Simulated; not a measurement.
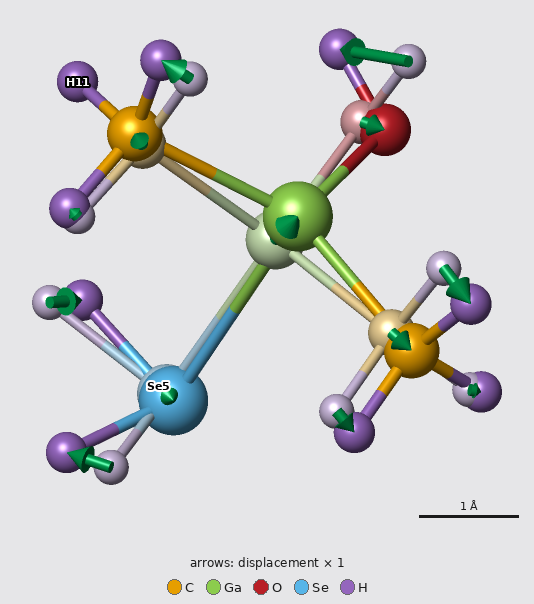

This is a relaxation of C2H9GaOSe (coarse preliminary run). The starting structure is drawn faded, the final one solid; green arrows show the displacements, at their true length. The two geometries are superimposed by the best rigid fit.

The picture is a ball-and-stick view, seen at a tilt.

The start comes from a force field.

Method: RKS PBE-D4/def2-SVP. Set-up: force threshold 0.03 eV/Å; at most 200 steps.

What happened in the run?

Answer. An H atom moves most after the best rigid fit: 1.09 Å. Largest moves by element: H 1.09 Å, Ga 0.59 Å, C 0.29 Å, O 0.26 Å, Se 0.19 Å. Among the contacts that change: Ga–Se 2.415 → 2.888 Å, Ga–O 1.771 → 1.835 Å, H–O 1.023 → 0.974 Å, H–Se 1.534 → 1.487 Å. Bond angles that change, for instance: C–Ga–C 108.0° → 128.0°, O–Ga–Se 109.2° → 93.4°, C–Ga–Se 110.4° → 94.6°. Among other motions, groups turn about Ga–Se by about 20°. Over 19 accepted moves (22 points after the start) the energy falls by 102.2 kJ/mol. Largest force component: 2.7 eV/Å at the start, 0.016 eV/Å at the end. The line search rejected the trial steps at points 8, 14, 16 of the run, counted from 0. The forces were under the threshold at step 18 (counted from 0), but the run went on from there. The run took 46 s on 4 threads of Arm Neoverse V2 (shared host).
